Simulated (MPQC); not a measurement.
# SnH3S (SMILES [SH][SnH2]) at 3 levels

Aim: a comparison of 3 runs (UHF/STO-3G, UHF/3-21G, ROB3LYP/STO-3G) of SnH3S. 

Program for the calculation: MPQC 2.3.1.

3 further runs of the same task are left out: 2 that didn't finish, 1 set aside as unsound or not needed.

**1. Starting point**

The species is SnH3S (5 atoms), meant as a doublet with charge 0. As SMILES, `[SH][SnH2]`. The shape comes from GFN2-xTB, which is rough for such elements, and wasn't checked as a minimum. This is one conformer, not always the lowest.

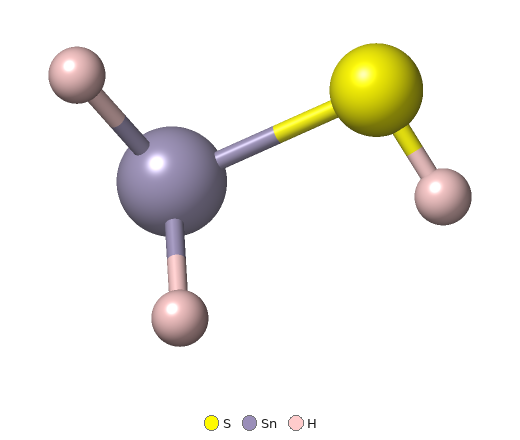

The structure, seen from a chosen angle (sulfur yellow, tin purple, hydrogen pink).

**2. Energy and forces at UHF/STO-3G (run 1)**

The input, input.in:

```
% emacs should use -*- KeyVal -*- mode
molecule<Molecule>: (
    symmetry = c1
    unit = bohr
    { atoms geometry } = {
        S  [ 1.70370148    -1.47874849     1.98829424 ]
        Sn [ 0.24736515     0.51831408    -1.97003948 ]
        H  [ -0.03478986    -3.28147162     2.06873988 ]
        H  [ -3.07870401     0.57079178    -1.06860233 ]
        H  [ 1.16242723     3.67111425    -1.01839231 ]
    }
)
basis<GaussianBasisSet>: (
    name = "STO-3G"
    molecule = $:molecule
    basisdir = "."
    puream = yes
)
mpqc: (
    checkpoint = no
    savestate = no
    restart = no
    do_energy = yes
    do_gradient = yes
    optimize = no
    mole<UHF>: (
        molecule = $:molecule
        basis = $:basis
        total_charge = 0
        multiplicity = 2
        memory = 1000000000
        print_evals = yes
        maxiter = 120
        value_accuracy = 1e-08
    )
)
```

The basis set STO-3G is read from a file made from the Basis Set Exchange's data (not shown).

On the command line:

```sh
mpqc input.in > input.out
```

Log:

```text
MPQC: Massively Parallel Quantum Chemistry
[...]
  USCF::init: total charge = 0
[...]
  iter     1 energy = -6356.6674532590 delta = 5.09565e-01
[...]
  <S^2>      = 0.753813
  total scf energy = -6358.1775149045
[...]
Value of the MolecularEnergy: -6358.1775149045
  Gradient of the MolecularEnergy:
      1    0.0008875042
      2   -0.0079114501
      3    0.0284466463
      4    0.0350243669
      5   -0.0402537949
      6   -0.0822985881
      7    0.0020173157
      8    0.0013488617
      9    0.0019769854
     10   -0.0477296709
     11    0.0028249914
     12    0.0260253920
[...]
      symmetry = c1
[...]
      nbasis = 39
[...]
    nalpha = 35
    nbeta = 34
[...]
```

Wall time 1.1 s (1 thread of Arm Neoverse V2, shared host).

**3. Energy and forces at UHF/3-21G (run 2)**

The input, mol.in:

```
% H3SSn
molecule<Molecule>: (
   symmetry = c1
   unit = angstrom
   { atoms geometry } = {
      S  [ 0.901560 -0.782520 1.052160 ]
      Sn [ 0.130900 0.274280 -1.042500 ]
      H  [ -0.018410 -1.736480 1.094730 ]
      H  [ -1.629180 0.302050 -0.565480 ]
      H  [ 0.615130 1.942670 -0.538910 ]
   }
)
basis<GaussianBasisSet>: (
   name = "3-21G"
   molecule = $:molecule
   basisdir = "."
   puream = yes
)
mpqc: (
   checkpoint = no
   savestate = no
   restart = no
   do_energy = yes
   do_gradient = yes
   optimize = no
   mole<UHF>: (
      molecule = $:molecule
      basis = $:basis
      total_charge = 0
      multiplicity = 2
      memory = 1000000000
      print_evals = yes
      maxiter = 120
      value_accuracy = 1e-08
   )
)
```

The basis set 3-21G is read from a file made from the Basis Set Exchange's data (not shown).

On the command line:

```sh
mpqc mol.in > mol.out
```

Log:

```text
MPQC: Massively Parallel Quantum Chemistry
[...]
  USCF::init: total charge = 0
[...]
  iter     1 energy = -6389.0719547891 delta = 3.74689e-01
[...]
  <S^2>      = 0.755896
  total scf energy = -6393.5510523119
[...]
Value of the MolecularEnergy: -6393.5510523119
  Gradient of the MolecularEnergy:
      1   -0.0149510349
      2    0.0012523134
      3   -0.0029797860
      4    0.0203022395
      5   -0.0284840317
      6   -0.0221211237
      7    0.0077017147
      8    0.0120669227
      9   -0.0042175857
     10   -0.0121479314
     11    0.0035823425
     12    0.0149880131
[...]
      symmetry = c1
[...]
      nbasis = 50
[...]
    nalpha = 35
    nbeta = 34
[...]
```

It took 4.8 s on 1 thread of Arm Neoverse V2, shared host; peak memory 0.17 GiB.

**4. Energy and gradient at ROB3LYP/STO-3G (run 3)**

The input, job.in:

```
molecule<Molecule>: (
   symmetry = c1
   unit = bohr
   { atoms geometry } = {
      S  [ 1.70370148    -1.47874849     1.98829424 ]
      Sn [ 0.24736515     0.51831408    -1.97003948 ]
      H  [ -0.03478986    -3.28147162     2.06873988 ]
      H  [ -3.07870401     0.57079178    -1.06860233 ]
      H  [ 1.16242723     3.67111425    -1.01839231 ]
   }
)
basis<GaussianBasisSet>: (
   name = "STO-3G"
   molecule = $:molecule
   basisdir = "."
   puream = yes
)
mpqc: (
   checkpoint = no
   savestate = no
   restart = no
   do_energy = yes
   do_gradient = yes
   optimize = no
   mole<HSOSKS>: (
      molecule = $:molecule
      basis = $:basis
      total_charge = 0
      multiplicity = 2
      memory = 1000000000
      print_evals = yes
      maxiter = 60
      functional<StdDenFunctional>: ( name = "B3LYP" )
      integrator<RadialAngularIntegrator>: ( grid = medium )
   )
)
```

The basis set STO-3G is read from a file made from the Basis Set Exchange's data (not shown).

On the command line:

```sh
mpqc job.in > job.out
```

Log:

```text
MPQC: Massively Parallel Quantum Chemistry
[...]
  HSOSSCF::init: total charge = 0
[...]
  WARNING: BeckeIntegrationWeight usually uses the atomic maximum
           probability radius, however this is not available for
[...]
  Integrated electron density error = 0.000735334295
  iter     1 energy = -6359.4668609903 delta = 5.09565e-01
[...]
  Integrated electron density error = -0.000014887518
  iter    22 energy = -6360.8586217101 delta = 5.27791e-08
  Integrated electron density error = -0.000014887519
  iter    23 energy = -6360.8586217105 delta = 2.40185e-08
  Integrated electron density error = -0.000014887519
  iter    24 energy = -6360.8586217098 delta = 1.11406e-08
[...]
  LUMO is    36   A =   0.166427
  total scf energy = -6360.8586217098
[...]
  Integrated electron density error = -0.000014887830
  Total Gradient:
[...]
Value of the MolecularEnergy: -6360.8586217098
  Gradient of the MolecularEnergy:
      1   -0.0144673609
      2   -0.0239032139
      3    0.0212064422
      4    0.0279760096
      5   -0.0312379627
      6   -0.0593508379
      7    0.0173013585
      8    0.0162000124
      9    0.0018507868
     10   -0.0390903094
     11    0.0022303284
     12    0.0183984531
[...]
        symmetry = c1
[...]
        nbasis = 39
[...]
```

It took 8.7 s on 1 thread of Arm Neoverse V2, shared host.

**5. All runs side by side**

```tsv
run	level	SCF convergence threshold	iteration cap	energy (Eh)	⟨S²⟩	largest force (eV/Å)	wall time
1	UHF/STO-3G	1e-08	120	-6358.177515	0.754	5.044	1.1 s
2	UHF/3-21G	1e-08	120	-6393.551052	0.756	2.128	4.8 s
3	ROB3LYP/STO-3G	–	60	-6360.858622	–	3.737	8.7 s
```

**6. Summary of results**

```
                       quantity           value
            run 3: total energy  -6360.85862 Eh
run 3: largest force on an atom      3.737 eV/Å
```

In runs 1, 3 the basis is minimal, so the values are rough. In runs 1, 2, 3 relativity is left out where basis or elements ask for it. All runs together took 15 s, the longest 8.7 s.
